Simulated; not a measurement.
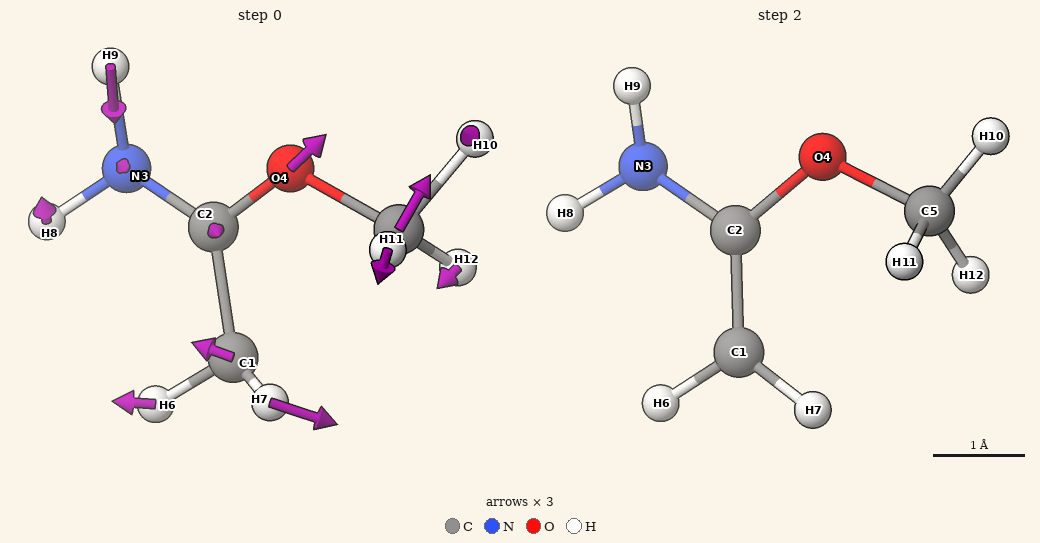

The structure of C₃H₇NO before (left) and after (right) a relaxation, at one scale. The purple arrows give the displacements, magnified 3 times.

The picture is a ball-and-stick view, seen at a tilt.

Method: RKS wB97X-V/aug-cc-pVTZ.

Input
```yaml
crystal:
  periodic: [false, false, false]
  atoms:
    - {symbol: C, position_ang: [-0.586747, 0.412771, -1.099024]}
    - {symbol: C, position_ang: [-0.353096, -0.592640, -0.063148]}
    - {symbol: N, position_ang: [-0.876106, -1.775627, 0.095147]}
    - {symbol: O, position_ang: [0.355672, -0.241683, 0.769314]}
    - {symbol: C, position_ang: [0.956573, 1.156407, 0.704087]}
    - {symbol: H, position_ang: [-1.252862, -0.015604, -1.835100]}
    - {symbol: H, position_ang: [-0.290839, 1.049272, -1.381018]}
    - {symbol: H, position_ang: [-1.249665, -2.167524, -0.813613]}
    - {symbol: H, position_ang: [0.007423, -2.528162, 0.666232]}
    - {symbol: H, position_ang: [1.448715, 1.279061, 1.909909]}
    - {symbol: H, position_ang: [1.768329, 1.233287, 0.168334]}
    - {symbol: H, position_ang: [0.137101, 1.883840, 1.007617]}
basis:
  gaussian: {orbitals: aug-cc-pVTZ}
hamiltonian: {xc: {name: wB97X-V}, pseudopotentials: {relativity: none}}
scf: {lower_state_search: off}
relax: {f_tol: 0.001, max_steps: 3}
output: {forces: true}
```

Command:
```bash
dft run in.yaml --threads 4 --pin off --events-out ev --progress --plain --max-ram 10444MiB
```

**What changed between the two?**

The relaxation stopped without meeting its thresholds, so the last structure isn't shown to be converged. The input was poor on purpose: steps. H9 moves most after the best rigid fit: 0.29 Å. By element the largest moves are H 0.29 Å, C 0.24 Å, O 0.20 Å, N 0.06 Å. Some distances before and after: C1–H7 0.756 → 1.104 Å, N3–H9 1.293 → 0.972 Å, C5–H10 1.308 → 1.088 Å, C2–O4 1.148 → 1.331 Å. Among the angles between lasting bonds that change: H11–C5–H12 134.1° → 109.6°, H10–C5–H12 88.0° → 111.1°, C2–C1–H7 141.3° → 127.8°. Over 2 geometry steps the energy falls by 8.777 eV. The largest force component goes from 32 to 1.2 eV/Å.

Time and hardware: the run behind this (12 atoms in its input) lasted 67 s of wall time on 4 threads of Arm Neoverse N1. The host was shared, and the program was a development build.
